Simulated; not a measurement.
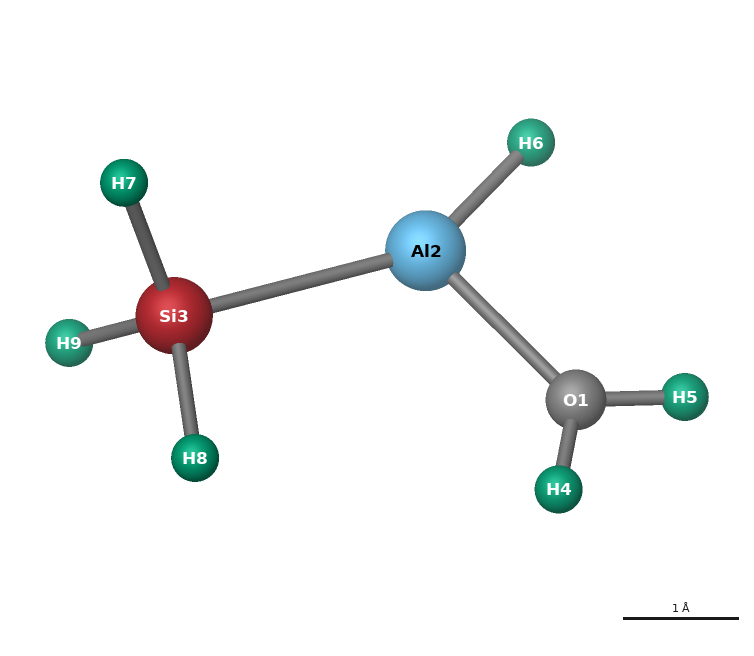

The atoms are numbered. Charge +1, singlet. The geometry was computed by an optimisation with PBE-D4/def2-SVP. No frequency run is at hand to confirm it as a minimum.

List the bonds and their lengths.

```json
{"bond": "O1–Al2", "length (Å)": "1.937"}
{"bond": "O1–H4", "length (Å)": "0.982"}
{"bond": "O1–H5", "length (Å)": "0.983"}
{"bond": "Al2–Si3", "length (Å)": "2.450"}
{"bond": "Al2–H6", "length (Å)": "1.582"}
{"bond": "Si3–H7", "length (Å)": "1.500"}
{"bond": "Si3–H8", "length (Å)": "1.503"}
{"bond": "Si3–H9", "length (Å)": "1.500"}
```

The calculation behind this (9 atoms in its input) took 14 s of wall time on 2 threads of Arm Neoverse V2. The host was shared, so the time is rough. The program was a development build.
